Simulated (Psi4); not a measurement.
# Frequency calculation of AsF3

The run: frequency calculation of AsF3 (arsenic trifluoride). Method and program: B3LYP/6-31G*, RKS, dispersion D4 (Psi4 1.11).

The geometry was optimised with B3LYP/6-31G*.

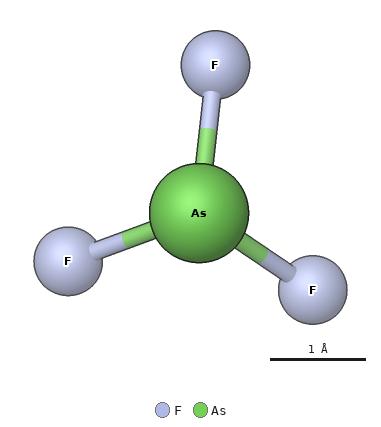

*The structure (ball-and-stick view, seen at a tilt).*

Bond lengths as drawn: As–F 1.74 Å.

## The input (run_ase.py)
```python
import numpy as np
from ase.calculators.psi4 import Psi4
from ase import Atoms
from ase.vibrations import Vibrations

mol = Atoms(['F', 'As', 'F', 'F'], positions=[
    [-0.459937, 0.400089, 1.336284],
    [-0.453423, -0.461742, -0.170828],
    [1.232751, -0.874109, -0.153067],
    [-0.302591, 0.931011, -1.195965],
])
calc = Psi4(atoms=mol, method='b3lyp-d4', basis='6-31G*', memory='1600MB', num_threads=1, charge=0, multiplicity=1, label='calc')
calc.psi4.set_options({'df_basis_scf': 'def2-universal-jkfit'})
mol.calc = calc

vib = Vibrations(mol, delta=0.02)
vib.run()
vib.summary()
```

Machine: 1 thread of AMD EPYC (Zen 5), 16 GiB of memory available, shared host.

Run as:
```bash
python run_ase.py
```

## The program's output
```
gradient() will perform analytic gradient computation.

   => Loading Basis Set <=

    Name: 6-31G*
    Role: ORBITAL
    Keyword: BASIS

   => B3LYP-D4(BJ,EEQ)ATM: Empirical Dispersion <=

        a1 =       0.408680
        a2 =       4.538071
       alp =      16.000000
        s6 =       1.000000
        s8 =       2.029294
        s9 =       1.000000
        ga =       3.000000
        gc =       2.000000
        wf =       6.000000

         ---------------------------------------------------------
                                   SCF
                              RKS Reference
                        1 Threads,   1525 MiB Core
         ---------------------------------------------------------

  ==> Geometry <==

    Molecular point group: c1
    Full point group: C1

    Geometry (in Angstrom), charge = 0, multiplicity = 1:

       Center              X                  Y                   Z               Mass
    ------------   -----------------  -----------------  -----------------  -----------------
         F           -0.270137920019     0.596518468142     1.432260625782    18.998403162730
         AS          -0.263623920019    -0.265312531858    -0.074851374218    74.921594570000
         F            1.422550079981    -0.677679531858    -0.057090374218    18.998403162730
         F           -0.112791920019     1.127440468142    -1.079988374218    18.998403162730

  Running in c1 symmetry.

  Rotational constants: A =      0.19150  B =      0.18941  C =      0.13318 [cm^-1]
  Rotational constants: A =   5741.08869  B =   5678.25216  C =   3992.71485 [MHz]
  Nuclear repulsion =  322.034421806889554

  Charge       = 0
  Multiplicity = 1
  Electrons    = 60
  Nalpha       = 30
  Nbeta        = 30

  ==> Algorithm <==

  SCF Algorithm Type is DF.
  DIIS enabled.
  MOM disabled.
  Fractional occupation disabled.
  Guess Type is SAD.
  Energy threshold   = 1.00e-08
  Density threshold  = 1.00e-08
  Integral threshold = 1.00e-12

  ==> Primary Basis <==

  Basis Set: 6-31G*
    Blend: 6-31G*
    Number of shells: 30
    Number of basis functions: 80
    Number of Cartesian functions: 80
    Spherical Harmonics?: false
    Max angular momentum: 2

  ==> DFT Potential <==

   => LibXC <=

    Version 7.1.2

   => Composite Functional: B3LYP-D4BJEEQATM <=

    B3LYP-d4bjeeqatm Hyb-GGA Exchange-Correlation Functional

    Deriv               =              1
    GGA                 =           TRUE
    Meta                =          FALSE

    Exchange Hybrid     =           TRUE
    MP2 Hybrid          =          FALSE

   => Exchange Functionals <=

    0.0800   Slater exchange
    0.7200         Becke 88

   => Exact (HF) Exchange <=

    0.2000               HF

   => Correlation Functionals <=

    0.1900   Vosko, Wilk & Nusair (VWN5_RPA)
    0.8100   Lee, Yang & Parr

   => LibXC Density Thresholds  <==

    XC_HYB_GGA_XC_B3LYP:  1.00E-15

   => Molecular Quadrature <=

    Radial Scheme          =       TREUTLER
    Pruning Scheme         =           NONE
    Nuclear Scheme         =       TREUTLER

    Blocking Scheme        =         OCTREE
    BS radius alpha        =              1
    Pruning alpha          =              1
    Radial Points          =             75
    Spherical Points       =            302
    Total Points           =          87368
    Total Blocks           =            707
    Max Points             =            256
    Max Functions          =             78
    Weights Tolerance      =       1.00E-15

   => Loading Basis Set <=

    Name: DEF2-UNIVERSAL-JKFIT
    Role: JKFIT
    Keyword: DF_BASIS_SCF

  ==> Integral Setup <==

  DFHelper Memory: AOs need 0.037 GiB; user supplied 0.963 GiB.
  SCF_SUBTYPE=INCORE selected. In-core MEM_DF algorithm will be used.
  Using in-core AOs.

  ==> MemDFJK: Density-Fitted J/K Matrices <==

    J tasked:                   Yes
    K tasked:                   Yes
    wK tasked:                   No
    Memory [MiB]:               986
    Algorithm:                 Core
    Schwarz Cutoff:           1E-12
    Mask sparsity (%):       0.8437
    Fitting Condition:        1E-10

   => Auxiliary Basis Set <=

  Basis Set: DEF2-UNIVERSAL-JKFIT
    Blend: DEF2-UNIVERSAL-JKFIT
    Number of shells: 135
    Number of basis functions: 650
    Number of Cartesian functions: 650
    Spherical Harmonics?: false
    Max angular momentum: 5

  Cached 100.0% of DFT collocation blocks in 0.154 [GiB].

  Minimum eigenvalue in the overlap matrix is 6.3240387484E-04.
  Reciprocal condition number of the overlap matrix is 1.1052767685E-04.
    Using symmetric orthogonalization.

  ==> Pre-Iterations <==

  SCF Guess: Superposition of Atomic Densities via on-the-fly atomic UHF (no occupation information).

   -------------------------
    Irrep   Nso     Nmo
   -------------------------
     A         80      80
   -------------------------
    Total      80      80
   -------------------------

  ==> Iterations <==

                           Total Energy        Delta E     RMS |[F,P]|

   @DF-RKS iter SAD: -2531.66786869423277   -2.53167e+03   0.00000e+00
   @DF-RKS iter   1: -2534.20710644527571   -2.53924e+00   3.46396e-02 DIIS/ADIIS
   @DF-RKS iter   2: -2533.97573198164855    2.31374e-01   4.09177e-02 DIIS/ADIIS
   @DF-RKS iter   3: -2535.21564830602892   -1.23992e+00   1.71983e-03 DIIS/ADIIS
   @DF-RKS iter   4: -2535.21255470287633    3.09360e-03   2.09844e-03 DIIS/ADIIS
   @DF-RKS iter   5: -2535.22170437395425   -9.14967e-03   6.91527e-05 DIIS
   @DF-RKS iter   6: -2535.22171524803571   -1.08741e-05   1.07196e-05 DIIS
   @DF-RKS iter   7: -2535.22171546068330   -2.12648e-07   6.84287e-06 DIIS
   @DF-RKS iter   8: -2535.22171555962450   -9.89412e-08   7.37802e-07 DIIS
   @DF-RKS iter   9: -2535.22171556101284   -1.38834e-09   9.35760e-08 DIIS
   @DF-RKS iter  10: -2535.22171556103785   -2.50111e-11   1.36528e-08 DIIS
   @DF-RKS iter  11: -2535.22171556104013   -2.27374e-12   1.09308e-08 DIIS
   @DF-RKS iter  12: -2535.22171556103649    3.63798e-12   1.27611e-09 DIIS
  Energy and wave function converged.

  ==> Post-Iterations <==

   Electrons on quadrature grid:
      Ntotal   =   60.0000133737 ; deviation = 1.337e-05

    Orbital Energies [Eh]
    ---------------------

    Doubly Occupied:

       1A   -425.990960     2A    -53.978103     3A    -48.270685
       4A    -48.270670     5A    -48.268966     6A    -24.709765
       7A    -24.706893     8A    -24.706504     9A     -7.126970
      10A     -5.184642    11A     -5.184590    12A     -5.178171
      13A     -1.755906    14A     -1.755742    15A     -1.749913
      16A     -1.749813    17A     -1.746708    18A     -1.212530
      19A     -1.174263    20A     -1.171500    21A     -0.655794
      22A     -0.505863    23A     -0.504555    24A     -0.474126
      25A     -0.437145    26A     -0.435942    27A     -0.413478
      28A     -0.411896    29A     -0.404264    30A     -0.342326

    Virtual:

      31A     -0.034975    32A     -0.034094    33A      0.035132
      34A      0.140227    35A      0.238250    36A      0.239159
      37A      0.240620    38A      0.499018    39A      0.500302
      40A      0.502310    41A      0.715387    42A      0.718915
      43A      1.145008    44A      1.145925    45A      1.178209
      46A      1.213566    47A      1.214953    48A      1.252593
      49A      1.254120    50A      1.335400    51A      1.339669
      52A      1.341617    53A      1.542322    54A      1.543970
      55A      1.780922    56A      1.805964    57A      1.812247
      58A      1.814047    59A      1.814761    60A      1.818429
      61A      1.820790    62A      1.831373    63A      1.831839
      64A      1.848265    65A      2.052274    66A      2.053237
      67A      2.095921    68A      2.505632    69A      2.556800
      70A      2.560567    71A      3.781527    72A      3.783460
      73A      3.799837    74A      3.807220    75A      3.811431
      76A      4.040291    77A      4.045687    78A      4.396660
      79A      4.573680    80A     89.237449

    Final Occupation by Irrep:
              A
    DOCC [    30 ]
    NA   [    30 ]
    NB   [    30 ]

  @DF-RKS Final Energy: -2535.22171556103649

   => Energetics <=

    Nuclear Repulsion Energy =            322.0344218068895543
    One-Electron Energy =               -4172.4152232487567744
    Two-Electron Energy =                1407.3983071226773518
    DFT Exchange-Correlation Energy =     -92.2353949339300101
    Empirical Dispersion Energy =          -0.0038263079164165
    VV10 Nonlocal Energy =                  0.0000000000000000
    Total Energy =                      -2535.2217155610360351

Computation Completed

Properties will be evaluated at   0.000000,   0.000000,   0.000000 [a0]

Properties computed using the SCF density matrix

 Multipole Moments:

 ------------------------------------------------------------------------------------
     Multipole            Electronic (a.u.)      Nuclear  (a.u.)        Total (a.u.)
 ------------------------------------------------------------------------------------

 L = 1.  Multiply by 2.5417464519 to convert [e a0] to [Debye]
 Dipole X            :         -1.8784802            1.2415365           -0.6369437
 Dipole Y            :         -1.8788164            1.2494890           -0.6293274
 Dipole Z            :         -0.5462948            0.3525124           -0.1937824
 Magnitude           :                                                    0.9161342

 ------------------------------------------------------------------------------------

	total time  =          2 seconds =       0.03 minutes

         ------------------------------------------------------------
                                   SCF GRAD
         ------------------------------------------------------------

  ==> Geometry <==

    Molecular point group: c1
    Full point group: C1

    Geometry (in Angstrom), charge = 0, multiplicity = 1:

       Center              X                  Y                   Z               Mass
    ------------   -----------------  -----------------  -----------------  -----------------
         F           -0.270137920019     0.596518468142     1.432260625782    18.998403162730
         AS          -0.263623920019    -0.265312531858    -0.074851374218    74.921594570000
         F            1.422550079981    -0.677679531858    -0.057090374218    18.998403162730
         F           -0.112791920019     1.127440468142    -1.079988374218    18.998403162730

  Nuclear repulsion =  322.034421806889554

  ==> Basis Set <==

  Basis Set: 6-31G*
    Blend: 6-31G*
    Number of shells: 30
    Number of basis functions: 80
    Number of Cartesian functions: 80
    Spherical Harmonics?: false
    Max angular momentum: 2

  ==> DFJKGrad: Density-Fitted SCF Gradients <==

    Gradient:                    1
    J tasked:                  Yes
    K tasked:                  Yes
    wK tasked:                  No
    Integrals threads:           1
    Memory [MiB]:             1144
    Schwarz Cutoff:          1E-12
    Fitting Condition:       1E-10

   => Auxiliary Basis Set <=

  Basis Set: DEF2-UNIVERSAL-JKFIT
    Blend: DEF2-UNIVERSAL-JKFIT
    Number of shells: 135
    Number of basis functions: 650
    Number of Cartesian functions: 650
    Spherical Harmonics?: false
    Max angular momentum: 5

  ==> DFT Potential <==

   => LibXC <=

    Version 7.1.2

   => Composite Functional: B3LYP-D4BJEEQATM <=

    B3LYP-d4bjeeqatm Hyb-GGA Exchange-Correlation Functional

    Deriv               =              1
    GGA                 =           TRUE
    Meta                =          FALSE

    Exchange Hybrid     =           TRUE
    MP2 Hybrid          =          FALSE

   => Exchange Functionals <=

    0.0800   Slater exchange
    0.7200         Becke 88

   => Exact (HF) Exchange <=

    0.2000               HF

   => Correlation Functionals <=

    0.1900   Vosko, Wilk & Nusair (VWN5_RPA)
    0.8100   Lee, Yang & Parr

   => LibXC Density Thresholds  <==

    XC_HYB_GGA_XC_B3LYP:  1.00E-15

   => Molecular Quadrature <=

    Radial Scheme          =       TREUTLER
    Pruning Scheme         =           NONE
    Nuclear Scheme         =       TREUTLER

    Blocking Scheme        =         OCTREE
    BS radius alpha        =              1
    Pruning alpha          =              1
    Radial Points          =             75
    Spherical Points       =            302
    Total Points           =          87368
    Total Blocks           =            707
    Max Points             =            256
    Max Functions          =             78
    Weights Tolerance      =       1.00E-15

  -Total Gradient:
     Atom            X                  Y                   Z
    ------   -----------------  -----------------  -----------------
       1        0.000050323469     0.000310224485    -0.000384284174
       2        0.000502253551     0.004527595410    -0.003990845009
       3       -0.000016045581    -0.000031235153    -0.000166380485
       4       -0.000520883135    -0.005057901601     0.003964631567

	total time  =          1 seconds =       0.02 minutes
```

## Standard output
```
---------------------
  #    meV     cm^-1
---------------------
  0    7.6i     61.2i
  1    5.2i     41.7i
  2    4.5      36.5
  3    5.8      46.6
  4    8.1      65.5
  5    9.4      75.8
  6   29.5     238.2
  7   30.4     245.0
  8   39.4     317.8
  9   87.9     709.0
 10   88.5     714.2
 11   90.2     727.7
---------------------
Zero-point energy: 0.197 eV
```

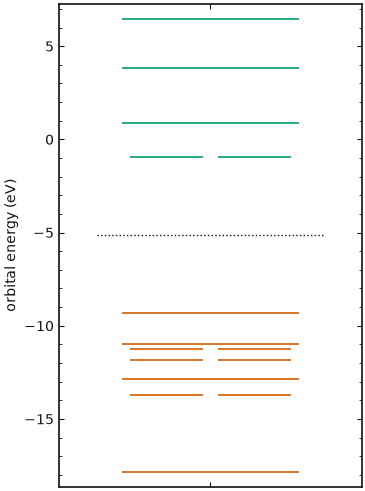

*Orbital energies near the frontier; the dotted line parts filled from empty levels, and levels within 0.02 eV of each other stand side by side.*

Highest filled −9.32 eV, lowest empty −0.96 eV, 8.36 eV apart.

## Summary

| quantity | value |
| --- | --- |
| outcome | converged |
| total energy | −2535.221778 hartree |
| dispersion energy | −0.003823 hartree |
| basis functions | 80 |
| HOMO | −9.32 eV |
| LUMO | −0.96 eV |
| dipole moment | 2.33 D |
| wall time | 63 s |
| peak memory | 0.79 GiB |
